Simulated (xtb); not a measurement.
# Geometry relaxation of C2H4ClFSn (part 1 of 3)

C2H4ClFSn, SMILES C=[CH][SnH]([F])[Cl], computed with GFN0-xTB (xtb 6.7.1).

The geometry comes from this level: GFN2-xTB.

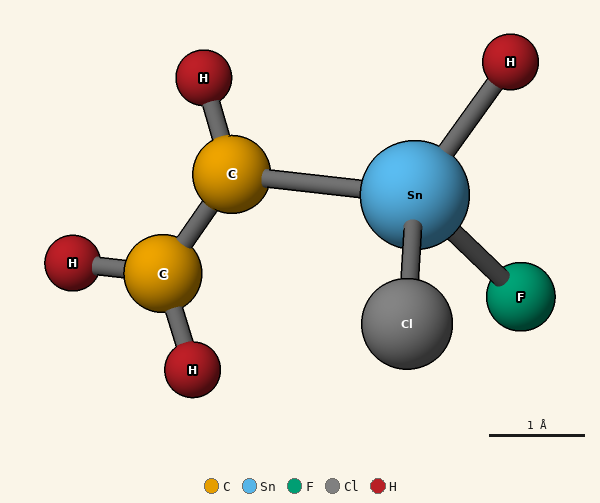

**Figure 1.** The input geometry (ball-and-stick view, seen at a tilt). Sticks mark near contacts.

Input (coord):
```
$coord
      2.638548998770     -1.111310139370     -1.449627807462  c
      1.051386923958     -1.490313610925      0.420086117504  c
     -2.101129786188      1.067487390540      1.130320784184  sn
     -4.154392809639      1.004994147598     -2.007229295055  f
     -0.913739273040      5.245501776736      1.353875384727  cl
      4.185006372857     -2.395662499972     -1.814382744037  h
      2.480227744049      0.482352593311     -2.714931728727  h
      1.174653759067     -3.073091521128      1.694725285826  h
     -4.360561929835      0.270060760470      3.387145105779  h
$end
```

Machine: 1 thread of Intel Xeon (Sapphire Rapids), 64 GiB of memory available, shared host.

Command:
```bash
xtb coord --ohess tight --gfn0 --parallel 1 > out.txt 2> xtb.err
```

Output:
```
* xtb version 6.7.1
   ID    Z sym.   atoms
    1    6 c      1, 2
    2   50 sn     3
    3    9 f      4
    4   17 cl     5
    5    1 h      6-9

           -------------------------------------------------
          |                Calculation Setup                |
           -------------------------------------------------

          program call               : xtb coord --ohess tight --gfn0 --parallel 1
          coordinate file            : coord
          omp threads                :                     1

########################################################################
[WARNING] Please study the warnings concerning your input carefully
-1- prog_main_parseArguments: The use of '--gfn0' is discouraged, please use '--gfn 0' next time
########################################################################

           -------------------------------------------------
          |                 G F N 0 - x T B                 |
           -------------------------------------------------

      * Hamiltonian:
        H0-scaling (s, p, d)           2.000000    2.486800    2.270000
        zeta-weighting                 1.000000
      * Dispersion:
        s8                             2.850000
        a1                             0.800000
        a2                             4.600000
        s9                             0.000000
      * Repulsion:
        kExp                           1.500000
        rExp                           1.000000
      * Coulomb:
        alpha                          0.000000
        third order                    atomic
        anisotropic                    false
      * Polar bond correction:
        rad-shift                      0.053700
        strength                      -0.012900
        en-exp                         3.484700
        en-scale                       0.509700

          ...................................................
          :                      SETUP                      :
          :.................................................:
          :  # basis functions                  40          :
          :  # atomic orbitals                  38          :
          :  # shells                           20          :
          :  # electrons                        30          :
          :  electronic temp.          300.0000000     K    :
          :  accuracy                    1.0000000          :
          :  -> integral cutoff          0.2500000E+02      :
          :  -> integral neglect         0.1000000E-07      :
          ...................................................
  Checking positiv definite overlap ...  done.

         #    Occupation            Energy/Eh            Energy/eV
      -------------------------------------------------------------
         1        2.0000           -0.9742321             -26.5102
       ...           ...                  ...                  ...
         9        2.0000           -0.4710891             -12.8190
        10        2.0000           -0.4641809             -12.6310
        11        2.0000           -0.4541425             -12.3578
        12        2.0000           -0.4487853             -12.2121
        13        2.0000           -0.4440150             -12.0823
        14        2.0000           -0.4417515             -12.0207
        15        2.0000           -0.4376171             -11.9082 (HOMO)
        16                         -0.2701924              -7.3523 (LUMO)
        17                         -0.2430438              -6.6136
        18                         -0.1746503              -4.7525
        19                         -0.1408326              -3.8322
        20                         -0.1307212              -3.5571
       ...                                ...                  ...
        38                          0.9293250              25.2882
      -------------------------------------------------------------
                  HL-Gap            0.1674247 Eh            4.5559 eV
             Fermi-level            0.0000000 Eh            0.0000 eV

 EHT (total)                   0 d,  0 h,  0 min,  0.002 sec
 EHT setup                      ...        0 min,  0.000 sec (  2.350%)
 Coordination number            ...        0 min,  0.000 sec (  0.989%)
 EEQ model density              ...        0 min,  0.000 sec (  0.999%)
 D4 Dispersion                  ...        0 min,  0.000 sec (  3.496%)
 Integral evaluation            ...        0 min,  0.001 sec ( 30.304%)
 Cholesky factorization         ...        0 min,  0.000 sec (  1.217%)
 Zeroth order Hamiltonian       ...        0 min,  0.000 sec ( 11.407%)
 Gradient calculation           ...        0 min,  0.001 sec ( 45.954%)

         :::::::::::::::::::::::::::::::::::::::::::::::::::::
         ::                     SUMMARY                     ::
         :::::::::::::::::::::::::::::::::::::::::::::::::::::
         :: total energy             -16.979169091848 Eh    ::
         :: gradient norm              0.030616205135 Eh/a0 ::
         :: HOMO-LUMO gap              4.555858787036 eV    ::
         ::.................................................::
         :: H0 energy                -17.029717484566 Eh    ::
         :: repulsion energy           0.129872088692 Eh    ::
         :: electrostat energy        -0.076912418469 Eh    ::
         :: -> Gsolv                   0.000000000000 Eh    ::
         ::    -> Gsasa                0.000000000000 Eh    ::
         ::    -> Gshift               0.000000000000 Eh    ::
         :: dispersion energy         -0.002411277504 Eh    ::
         :: short-range corr.         -0.000000000000 Eh    ::
         :: add. restraining           0.000000000000 Eh    ::
         :: total charge              -0.000000000000 e     ::
         :::::::::::::::::::::::::::::::::::::::::::::::::::::

      -----------------------------------------------------------
     |                   =====================                   |
     |                        A N C O P T                        |
     |                   =====================                   |
     |               Approximate Normal Coordinate               |
     |                Rational Function Optimizer                |
      -----------------------------------------------------------
      -----------------------------------------------------------
     |                   =====================                   |
     |                        A N C O P T                        |
     |                   =====================                   |
     |               Approximate Normal Coordinate               |
     |                Rational Function Optimizer                |
      -----------------------------------------------------------

          ...................................................
          :                      SETUP                      :
          :.................................................:
          :   optimization level             tight          :
          :   max. optcycles                   200          :
          :   ANC micro-cycles                  20          :
          :   degrees of freedom                21          :
          :.................................................:
          :   RF solver                   davidson          :
          :   write xtbopt.log                true          :
          :   linear?                        false          :
          :   energy convergence         0.1000000E-05 Eh   :
          :   grad. convergence          0.8000000E-03 Eh/α :
          :   maxmium RF displ.          1.0000000          :
          :   Hlow (freq-cutoff)         0.1000000E-01      :
          :   Hmax (freq-cutoff)         5.0000000          :
          :   S6 in model hess.         20.0000000          :
          ...................................................

generating ANC from exact Hessian ...
Using Lindh-Hessian (1995)
 Shifting diagonal of input Hessian by    9.4503758964296029E-003
 Lowest  eigenvalues of input Hessian
    0.000000    0.000000    0.000000    0.000000    0.000000    0.000000
    0.010000    0.010241    0.010528    0.010972    0.012007    0.012500
    0.013857    0.017116    0.034352    0.056541    0.067690    0.094970
 Highest eigenvalues
    0.280483    0.415538    0.567944    0.931217    1.336297    1.864880

........................................................................
.............................. CYCLE    1 ..............................
........................................................................
     Diagonalization            ...        0 min,  0.000 sec
 * total energy  :   -16.9791691 Eh     change        0.0000000E+00 Eh
   gradient norm :     0.0306161 Eh/α   predicted     0.0000000E+00 (   0.00%)
   displ. norm   :     0.3512575 α      lambda       -0.5560270E-02
   maximum displ.:     0.1755649 α      in ANC's #5, #6, #7, ...

........................................................................
.............................. CYCLE    2 ..............................
........................................................................
     Diagonalization            ...        0 min,  0.000 sec
 * total energy  :   -16.9814975 Eh     change       -0.2328379E-02 Eh
   gradient norm :     0.0155472 Eh/α   predicted    -0.3123146E-02 (  34.13%)
   displ. norm   :     0.1318743 α      lambda       -0.9681880E-03
   maximum displ.:     0.0776677 α      in ANC's #7, #2, #13, ...

........................................................................
.............................. CYCLE    3 ..............................
........................................................................
     Diagonalization            ...        0 min,  0.000 sec
 * total energy  :   -16.9820920 Eh     change       -0.5945501E-03 Eh
   gradient norm :     0.0084091 Eh/α   predicted    -0.4925134E-03 ( -17.16%)
   displ. norm   :     0.1573534 α      lambda       -0.5489852E-03
   maximum displ.:     0.1291600 α      in ANC's #2, #9, #8, ...

........................................................................
.............................. CYCLE    4 ..............................
........................................................................
     Diagonalization            ...        0 min,  0.000 sec
 * total energy  :   -16.9822996 Eh     change       -0.2076094E-03 Eh
   gradient norm :     0.0052120 Eh/α   predicted    -0.2812869E-03 (  35.49%)
   displ. norm   :     0.0852400 α      lambda       -0.2197867E-03
   maximum displ.:     0.0634854 α      in ANC's #2, #9, #4, ...

........................................................................
.............................. CYCLE    5 ..............................
........................................................................
     Diagonalization            ...        0 min,  0.000 sec
 * total energy  :   -16.9823809 Eh     change       -0.8125291E-04 Eh
   gradient norm :     0.0032811 Eh/α   predicted    -0.1106932E-03 (  36.23%)
   displ. norm   :     0.0374928 α      lambda       -0.6109494E-04
   maximum displ.:     0.0218230 α      in ANC's #4, #6, #9, ...

........................................................................
.............................. CYCLE    6 ..............................
........................................................................
     Diagonalization            ...        0 min,  0.000 sec
 * total energy  :   -16.9824111 Eh     change       -0.3025554E-04 Eh
   gradient norm :     0.0017641 Eh/α   predicted    -0.3059072E-04 (   1.11%)
   displ. norm   :     0.0666936 α      lambda       -0.2582684E-04
   maximum displ.:     0.0413241 α      in ANC's #2, #6, #4, ...
```

The xtb run behind this (9 atoms in its input) took 0.16 s of wall time on one thread of Intel Xeon Platinum 8488C (Sapphire Rapids). The machine was shared, so the time is rough.
